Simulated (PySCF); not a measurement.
**triplet GeH2: levels of theory compared**

Aim: a comparison of 5 runs (U-wB97X-V/STO-3G, NEVPT2(4,4)/STO-3G, UCCSDT/STO-3G, UCCSD(T)/STO-3G, FCI/STO-3G) of triplet GeH2. 

Program for the calculation: PySCF 2.14.0.

13 further runs of the same task are left out: 1 that didn't finish, 12 set aside as unsound or not needed.

### 1 The system as given

The species is GeH2 (3 atoms), meant as a triplet with charge 0. As SMILES of the parent species, `[H][Ge][H]`. The shape comes from GFN2-xTB, which is rough for such elements, and wasn't checked as a minimum. That shape belongs to the parent species and isn't relaxed for this state.

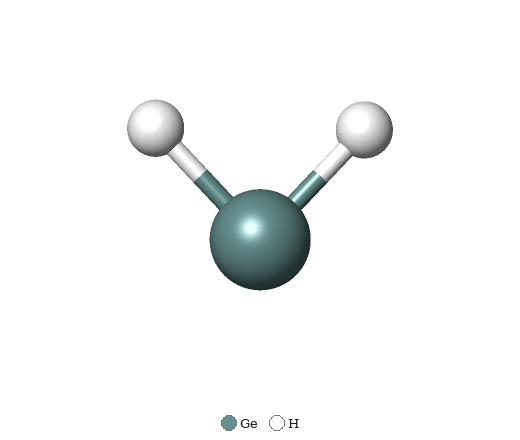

The structure, seen from a chosen angle (germanium teal, hydrogen white).

### 2 The energy at U-wB97X-V/STO-3G (run 1)

The input, run.py:

```python
from pyscf import gto, dft

system = gto.Mole()
system.atom = '''
Ge     0.008674    -0.017102    -1.475914
H      2.076507    -0.033675     0.752942
H     -2.085180     0.050777     0.722971
'''
system.basis = 'sto-3g'
system.spin = 2
system.max_memory = 1860
system.verbose = 4
system.unit = 'bohr'
system.charge = 0
system.build()

mf = dft.UKS(system)
mf.xc = 'wb97x-v'
mf.conv_tol = 1e-10
mf.grids.level = 5
mf.nlcgrids.level = 1
mf.kernel()
if not mf.converged:
    mf = mf.newton().run(mf.mo_coeff, mf.mo_occ)

etot = mf.e_tot
print('E = %.10f Eh' % etot)
```

The run is started by

```console
$ OMP_NUM_THREADS=1 python run.py
```

The log of the run:

```text
PySCF version 2.14.0

[INPUT] num. atoms = 3
[INPUT] num. electrons = 34
[INPUT] charge = 0
[INPUT] spin (= nelec alpha-beta = 2S) = 2
[INPUT] symmetry False subgroup None
[INPUT] Mole.unit = bohr
[INPUT] Symbol           X                Y                Z      unit          X                Y                Z       unit  Magmom
[INPUT]  1 Ge     0.004590083128  -0.009049988661  -0.781020054078 AA    0.008674000000  -0.017102000000  -1.475914000000 Bohr   0.0
[INPUT]  2 H      1.098840182716  -0.017820042578   0.398439747545 AA    2.076507000000  -0.033675000000   0.752942000000 Bohr   0.0
[INPUT]  3 H     -1.103429736666   0.026870031239   0.382579777356 AA   -2.085180000000   0.050777000000   0.722971000000 Bohr   0.0

[... 52 lines left out ...]
WARN: HOMO -0.293524968828378 >= LUMO -0.4474263395122
[... 62 lines left out ...]
converged SCF energy = -2053.93039815809  <S^2> = 2.0008829  2S+1 = 3.0005885
E = -2053.9303981581 Eh
```

Run time: 11 s. Hardware: 1 thread of Arm Neoverse V2, shared host; peak memory 0.19 GiB.

### 3 The energy at NEVPT2(4,4)/STO-3G (run 2)

The input, input.xyz:

```xyz
3
GeH2
Ge     0.004590    -0.009050    -0.781020
H      1.098840    -0.017820     0.398440
H     -1.103430     0.026870     0.382580
```

The input, input.py:

```python
import numpy
from pyscf import gto, scf, mp, mcscf, mrpt

molecule = gto.Mole()
molecule.atom = 'input.xyz'
molecule.verbose = 4
molecule.spin = 2
molecule.charge = 0
molecule.basis = 'sto-3g'
molecule.max_memory = 1860
molecule.build()

hf = scf.ROHF(molecule)
hf.conv_tol = 1e-10
hf.kernel()
if not hf.converged:
    hf = hf.newton().run(hf.mo_coeff, hf.mo_occ)

pt = mp.MP2(scf.addons.convert_to_uhf(hf)).run()
noons, natorbs = mcscf.addons.make_natural_orbitals(pt)
print('natural occupations', numpy.round(noons[:40], 4))
cas = mcscf.CASSCF(hf, 4, 4)
cas.fix_spin_(ss=2.0)
cas.natorb = True
cas.kernel(natorbs)
e_pt2 = mrpt.NEVPT(cas).kernel()
energy = cas.e_tot + e_pt2
print('E = %.10f Eh' % energy)
```

The run is started by

```console
$ OMP_NUM_THREADS=1 python input.py
```

The log of the run:

```text
PySCF version 2.14.0

[INPUT] num. atoms = 3
[INPUT] num. electrons = 34
[INPUT] charge = 0
[INPUT] spin (= nelec alpha-beta = 2S) = 2
[INPUT] symmetry False subgroup None
[INPUT] Mole.unit = angstrom
[INPUT] Symbol           X                Y                Z      unit          X                Y                Z       unit  Magmom
[INPUT]  1 Ge     0.004590000000  -0.009050000000  -0.781020000000 AA    0.008673842912  -0.017102021427  -1.475913897808 Bohr   0.0
[INPUT]  2 H      1.098840000000  -0.017820000000   0.398440000000 AA    2.076506654717  -0.033674919540   0.752942477072 Bohr   0.0
[INPUT]  3 H     -1.103430000000   0.026870000000   0.382580000000 AA   -2.085180497629   0.050776940967   0.722971420736 Bohr   0.0

[... 44 lines left out ...]
converged SCF energy = -2052.77672475091
[... 32 lines left out ...]
sorting_mo_energy = False
[... 28 lines left out ...]
1-step CASSCF converged in   7 macro ( 81 JK  25 micro) steps
[... 2 lines left out ...]
Natural orbital (expansion on meta-Lowdin AOs) in CAS space
[... 10 lines left out ...]
CASSCF energy = -2052.78550825863
[... 2 lines left out ...]
******** <class 'pyscf.mrpt.nevpt2.NEVPT'> ********
NEVPT2 (3e+1e, 4o), ncore = 15, nvir = 1
root = 0
Natural occ [1.98256805 1.00000014 1.         0.0174318 ]
Natural orbital (expansion on meta-Lowdin AOs) in CAS space
               #1        #2        #3        #4
0 Ge 1s         -0.00000   0.00064   0.00000   0.00000
0 Ge 2s          0.00001  -0.00300  -0.00000  -0.00001
0 Ge 3s          0.00001  -0.00060  -0.00000   0.00001
[... 16 lines of this table left out ...]
2 H 1s           0.54762   0.22052   0.00000   0.44941
<CAS-nat-orb|mo-hf>  16     16      -0.98044554
<CAS-nat-orb|mo-hf>  17     17      -0.99994217
<CAS-nat-orb|mo-hf>  18     18      -1.00000000
<CAS-nat-orb|mo-hf>  19     19       0.99994665
Sr    (-1)',   E = -0.00306084706961
Si    (+1)',   E = -0.00455487093610
Sijrs (0)  ,   E = -0.00223892500090
Sijr  (+1) ,   E = -0.00076513999112
Srsi  (-1) ,   E = -0.00033284509635
Srs   (-2) ,   E = -0.00191129801138
Sij   (+2) ,   E = -0.00108970595735
Sir   (0)' ,   E = -0.01067124102978
Nevpt2 Energy = -0.024624873092576
E = -2052.8101331317 Eh
```

Wall time 0.84 s (1 thread of Arm Neoverse V2, shared host); peak memory 0.12 GiB.

Runs 3 to 4 aren't shown in full; the table further down has their settings and results.

### 4 A single-point energy at FCI/STO-3G (run 5)

The input, job.py:

```python
from pyscf import gto, scf, mcscf

system = gto.M(
    atom='''
Ge   0.004590  -0.009050  -0.781020
H    1.098840  -0.017820   0.398440
H   -1.103430   0.026870   0.382580
''',
    charge=0,
    verbose=3,
    max_memory=1860,
    basis='sto-3g',
    spin=2,
)

myscf = scf.ROHF(system)
myscf.conv_tol = 1e-10
myscf.kernel()
if not myscf.converged:
    myscf = myscf.newton().run(myscf.mo_coeff, myscf.mo_occ)

cas = mcscf.CASCI(myscf, myscf.mo_coeff.shape[-1] - 9, (system.nelec[0] - 9, system.nelec[1] - 9))  # full CI above the frozen core
cas.fix_spin_(ss=2.0)
cas.kernel()
e_final = cas.e_tot
print('Final energy', e_final)
```

The run is started by

```console
$ OMP_NUM_THREADS=1 python job.py
```

The log of the run:

```text
converged SCF energy = -2052.77672475091
CASCI E = -2052.82121597797  E(CI) = -101.479651878597  S^2 = 2.0000000
Final energy -2052.821215977974
```

It took 0.84 s on 1 thread of Arm Neoverse V2, shared host; peak memory 0.12 GiB.

### 5 The series

```tsv
run	level	integration grid	nlc grid	energy (Eh)	dipole moment (D) of the reference	HOMO energy (eV)	LUMO energy (eV)	wall time
1	U-wB97X-V/STO-3G	5	1	-2053.930398	0.61	-5.31	0.86	11 s
2	NEVPT2(4,4)/STO-3G	–	–	-2052.810133	1.56	–	–	0.84 s
3	UCCSDT/STO-3G	–	–	-2052.821228	1.57	-5.44	3.60	0.97 s
4	UCCSD(T)/STO-3G	–	–	-2052.821044	1.57	-5.44	3.60	0.64 s
5	FCI/STO-3G	–	–	-2052.821216	1.56	–	–	0.84 s
```

### 6 Summary of results

| quantity | value |
| --- | --- |
| run 5: total energy | -2052.82122 Eh |
| run 5: dipole moment (Hartree–Fock density) | 1.56 D |
| run 5: correlation energy (9 core orbitals frozen) | -44.5 mEh |

Against full CI in this basis: UCCSDT -0.0 mEh; UCCSD(T) +0.2 mEh. In runs 1, 2, 3, 4, 5 the basis is minimal, so the values are rough. All runs together took 14 s, the longest 11 s.
